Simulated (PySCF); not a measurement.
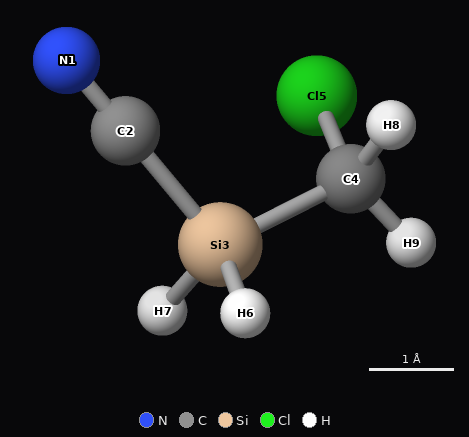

**Figure 1.** The structure (ball-and-stick view, seen at a tilt; atoms are numbered from 1 in the order of the input).

# C₂H₄ClNSi: one change and its effect

System: C₂H₄ClNSi.
Method of run 1: TDDFT PBE0/6-31G*, vertical, gas phase, core orbitals frozen in the response (PySCF 2.14.0).

The geometry comes from this level: PBE0-D3(BJ)/def2-SVP. Text and figures count atoms from 1; the logs count them from 0 in places.

The input, run 1:
```
{"job": {"kind": "uv", "xc": "PBE0", "basis": "6-31G*"}, "charge": 0, "multiplicity": 1}
N      1.457569     2.197451    -0.446987
C      0.760373     1.337863    -0.102131
Si    -0.346601    -0.059875     0.418101
C     -2.124102     0.561512     0.365346
Cl    -2.318182     1.906678     1.523596
H     -0.142201    -1.172104    -0.552173
H      0.038717    -0.462754     1.794710
H     -2.394131     0.924287    -0.637181
H     -2.827868    -0.239054     0.639203
```

The first line tells a small driver script what to run in PySCF; the rest is the geometry in Å.

Command:
```bash
OMP_NUM_THREADS=1 python <driver script> task.json out
```

Hardware: 1 CPU thread, shared host.

Output (run 1):
```
coarse grid: 8968 points
cycle   1  E = -882.5860916176  dE =  3.276e-01  |g| = 3.657e-01  |ddm| = 2.949e+00
cycle   2  E = -882.4794585518  dE =  1.066e-01  |g| = 7.723e-01  |ddm| = 9.702e-01
cycle   3  E = -882.6237454237  dE = -1.443e-01  |g| = 1.003e-01  |ddm| = 5.667e-01
cycle   4  E = -882.6262671232  dE = -2.522e-03  |g| = 2.530e-02  |ddm| = 1.313e-01
cycle   5  E = -882.6264128419  dE = -1.457e-04  |g| = 9.023e-03  |ddm| = 2.935e-02
cycle   6  E = -882.6264332393  dE = -2.040e-05  |g| = 1.745e-03  |ddm| = 8.500e-03
cycle   7  E = -882.6264340408  dE = -8.015e-07  |g| = 2.721e-04  |ddm| = 1.986e-03
final grid: 78568 points
cycle   8  E = -882.5751011316  dE = -1.050e-05  |g| = 5.015e-03  |ddm| = 1.319e-02
cycle   9  E = -882.5750983844  dE =  2.747e-06  |g| = 6.118e-03  |ddm| = 9.879e-03
cycle  10  E = -882.5751076509  dE = -9.266e-06  |g| = 1.405e-03  |ddm| = 5.436e-03
cycle  11  E = -882.5751080837  dE = -4.328e-07  |g| = 3.822e-04  |ddm| = 1.076e-03
cycle  12  E = -882.5751081177  dE = -3.403e-08  |g| = 7.412e-05  |ddm| = 3.683e-04
cycle  13  E = -882.5751081191  dE = -1.402e-09  |g| = 1.178e-05  |ddm| = 7.725e-05
cycle  14  E = -882.5751081192  dE = -4.320e-11  |g| = 2.151e-06  |ddm| = 1.643e-05
converged SCF energy = -882.5751081192

Static polarisability (au): isotropic 52.846, principal 41.894 56.677 59.967

Singlet excitations
state   eV       nm        f      main configurations
  1   6.6740    185.8   0.03741   H->L 0.85, H->L+2 0.09
  2   6.9235    179.1   0.00038   H-2->L 0.35, H-1->L 0.32, H->L+1 0.10
  3   6.9964    177.2   0.00045   H-1->L 0.47, H->L+1 0.15, H-2->L 0.12
  4   7.1165    174.2   0.00528   H->L+1 0.47, H-2->L 0.22, H->L+2 0.11
  5   7.3325    169.1   0.00382   H->L+2 0.37, H-3->L+1 0.19, H-2->L 0.09
  6   7.4464    166.5   0.00191   H-3->L 0.39, H-2->L+1 0.28, H->L+2 0.09
  7   7.5004    165.3   0.00262   H-1->L+1 0.59, H-1->L+2 0.17, H-1->L 0.14
  8   7.6113    162.9   0.00410   H-3->L+1 0.44, H->L+2 0.24, H->L+1 0.14
  9   7.8927    157.1   0.00319   H-1->L+2 0.59, H-1->L+1 0.30
 10   7.9791    155.4   0.00819   H-4->L 0.88

Triplet excitations (Tamm-Dancoff, eV): 5.6879 5.9815 6.2304 6.2533
```

For run 2 the input was changed thus:
```diff
-"basis": "6-31G*"
+"basis": "def2-SVP"
```

How does run 2 compare with run 1?

The total energy of run 2 is 186.1 kcal/mol higher, which measures the change of settings and not a stability. The HOMO goes from −8.53 to −8.47 eV. The dipole moment goes from 4.26 to 4.15 D. The SCF takes 13 iterations against 14. The basis functions go from 86 to 98.

Output (run 2):
```
coarse grid: 8968 points
cycle   1  E = -882.1412609963  dE =  2.826e-01  |g| = 3.703e-01  |ddm| = 3.116e+00
cycle   2  E = -882.0271331274  dE =  1.141e-01  |g| = 7.931e-01  |ddm| = 9.530e-01
cycle   3  E = -882.1785971459  dE = -1.515e-01  |g| = 9.526e-02  |ddm| = 5.809e-01
cycle   4  E = -882.1807586852  dE = -2.162e-03  |g| = 2.577e-02  |ddm| = 1.348e-01
cycle   5  E = -882.1809008415  dE = -1.422e-04  |g| = 1.034e-02  |ddm| = 3.158e-02
cycle   6  E = -882.1809283078  dE = -2.747e-05  |g| = 1.454e-03  |ddm| = 9.818e-03
cycle   7  E = -882.1809288699  dE = -5.621e-07  |g| = 2.758e-04  |ddm| = 1.710e-03
final grid: 78568 points
cycle   8  E = -882.2784973318  dE = -9.028e-06  |g| = 4.507e-03  |ddm| = 1.439e-02
cycle   9  E = -882.2784943916  dE =  2.940e-06  |g| = 5.730e-03  |ddm| = 9.160e-03
cycle  10  E = -882.2785022234  dE = -7.832e-06  |g| = 1.546e-03  |ddm| = 5.083e-03
cycle  11  E = -882.2785027462  dE = -5.228e-07  |g| = 3.577e-04  |ddm| = 1.176e-03
cycle  12  E = -882.2785027771  dE = -3.093e-08  |g| = 5.354e-05  |ddm| = 3.608e-04
cycle  13  E = -882.2785027779  dE = -7.524e-10  |g| = 9.551e-06  |ddm| = 6.163e-05
converged SCF energy = -882.2785027779

Static polarisability (au): isotropic 54.430, principal 44.272 58.163 60.856

Singlet excitations
state   eV       nm        f      main configurations
  1   6.6751    185.7   0.03355   H->L 0.93
  2   6.8790    180.2   0.00551   H->L+1 0.63, H-2->L 0.14, H-3->L+1 0.09
  3   6.9641    178.0   0.00129   H-1->L 0.73, H->L+1 0.10
  4   7.0832    175.0   0.00415   H-2->L 0.49, H->L+1 0.12, H-1->L 0.11
  5   7.2571    170.8   0.00082   H->L+2 0.56, H-1->L+1 0.12
  6   7.3304    169.1   0.00316   H-1->L+1 0.65, H-1->L+2 0.12, H->L+2 0.12
  7   7.4413    166.6   0.00437   H-3->L 0.44, H-2->L+1 0.36
  8   7.5248    164.8   0.00175   H-3->L+1 0.64, H-2->L 0.13
  9   7.6768    161.5   0.00279   H-1->L+2 0.63, H-1->L+1 0.21
 10   7.9812    155.3   0.00773   H-4->L 0.93

Triplet excitations (Tamm-Dancoff, eV): 5.7063 6.0810 6.2401 6.2691
```

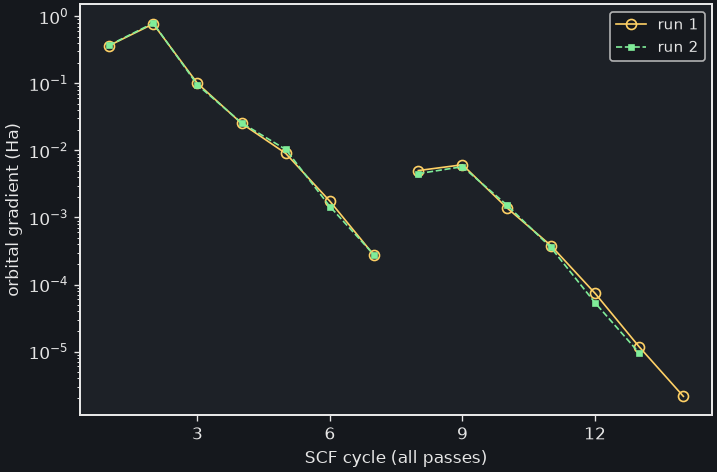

**Figure 2.** Convergence of the two runs: orbital gradient against the SCF cycle. A break in a curve parts two SCF passes (coarse and final grid). Run 1 takes 14 cycles in all, and run 2 takes 13.

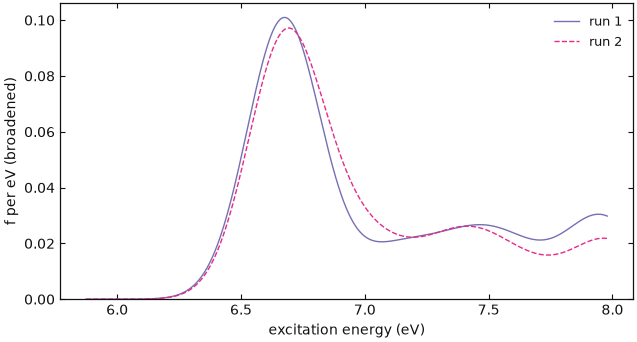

**Figure 3.** Absorption of the two runs from their computed states, each broadened by a Gaussian of 0.35 eV full width; the range ends where the shorter list of states ends.

The two runs side by side:

```tsv
quantity	run 1	run 2
outcome	converged	converged
total energy (hartree)	−882.575108	−882.278503
HOMO (eV)	−8.53	−8.47
LUMO (eV)	−0.63	−0.64
dipole moment (D)	4.26	4.15
lowest excitation (eV)	6.67	6.68
SCF iterations	14	13
strongest computed line (eV)	6.67	6.68
basis functions	86	98
wall time (shared host)	6.9 s	7.6 s
```
